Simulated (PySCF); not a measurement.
**C4H9FGeO (SMILES CC(=O)[CH2][GeH2][CH2]F): density, localisation and related maps**

Input file:

```
{"job": {"kind": "uv", "xc": "CAM-B3LYP", "basis": "def2-SVPD", "nstates": 8, "ntriplets": 3}, "charge": 0, "multiplicity": 1}
C     -2.461190     0.519056     0.166972
C     -1.135784     0.143600    -0.431996
O     -0.642068     0.738874    -1.361170
C     -0.409693    -1.008206     0.193324
Ge     1.467088    -0.877621    -0.444961
C      2.177295     0.873972     0.176601
F      1.817535     1.017487     1.504715
H     -3.057793    -0.366450     0.371600
H     -2.276697     1.028187     1.112393
H     -3.000138     1.192988    -0.494034
H     -0.877682    -1.939814    -0.127755
H     -0.481656    -0.972120     1.280845
H      1.596816    -1.020533    -1.927786
H      2.272066    -1.980630     0.197669
H      1.738898     1.713678    -0.363980
H      3.265403     0.946476     0.136152
```

Launched as:

```sh
OMP_NUM_THREADS=1 python probes_run.py task.json out
```

Geometry: GFN2-xTB.

Computed with CAM-B3LYP/def2-SVPD, SCF density, gas phase (PySCF).

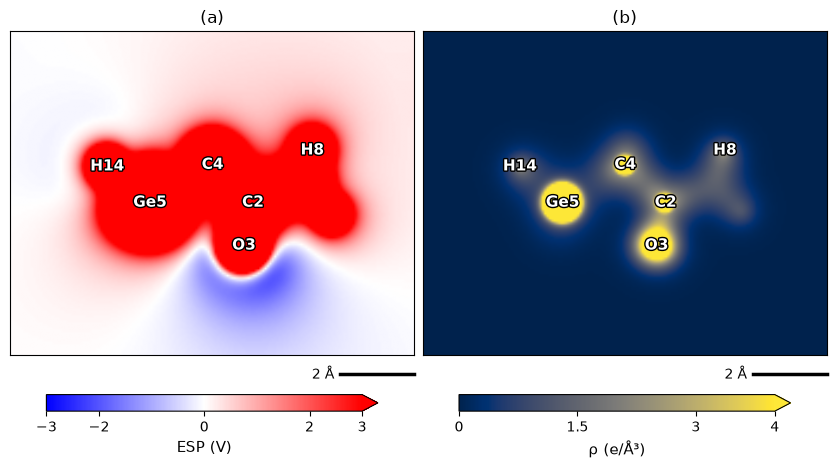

Figure 1. (a) electrostatic potential; (b) total electron density on the plane of atoms C4, Ge5 and H14.

**What does the map show?**

- Atoms in the plane: C, O, Ge and H.
- C–O (1.21 Å): ρ is about 3.3 e/Å³ halfway.
- C–C (1.50 Å): the density is about 1.8 e/Å³ at the midpoint.
- C–Ge (1.99 Å): the density is about 0.85 e/Å³ at the midpoint.
- Ge–H (1.51 Å): ρ at the midpoint is about 1.1 e/Å³.
- In this plane, outside the dense part of the molecule, the potential is most negative (−2.0 V) near O3.

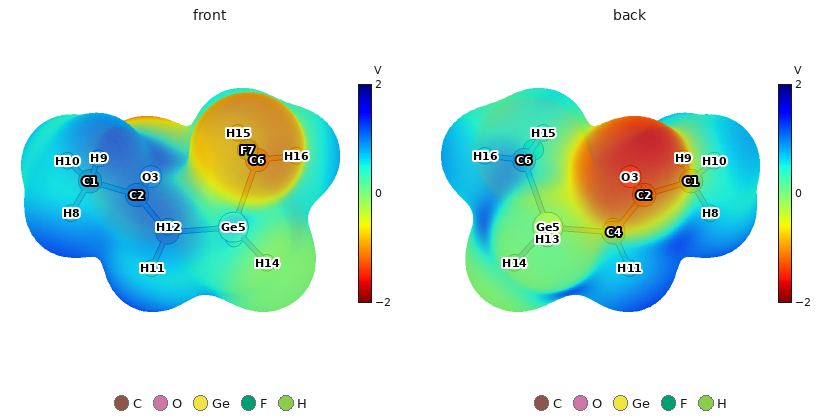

Figure 2. The molecular electrostatic potential painted on the density surface at 0.002 e/bohr³, seen from the front and from behind; the colour scale runs from red (negative) to blue (positive).

**Which sites attract a positive test charge, and which a negative one?**

A positive charge is drawn to the negative regions and a negative charge to the positive ones. The most negative region (about −1.6 V, or −37 kcal/mol for a unit charge) lies over O3, the most positive (about +1.2 V, or +28 kcal/mol for a unit charge) over C2, Ge5, H8 and H11. O3 is a likely acceptor of a hydrogen bond.

**How polar is the molecule by this calculation?**

Its dipole moment is 2.02 D.

Cost: the TDDFT CAM-B3LYP/def2-SVPD run behind this (16 atoms in its input) took 3.9 min of wall time on one thread of Intel Xeon at 2.5 GHz, with a peak memory of 1.1 GiB. The host was shared with other jobs, which can slow a run.
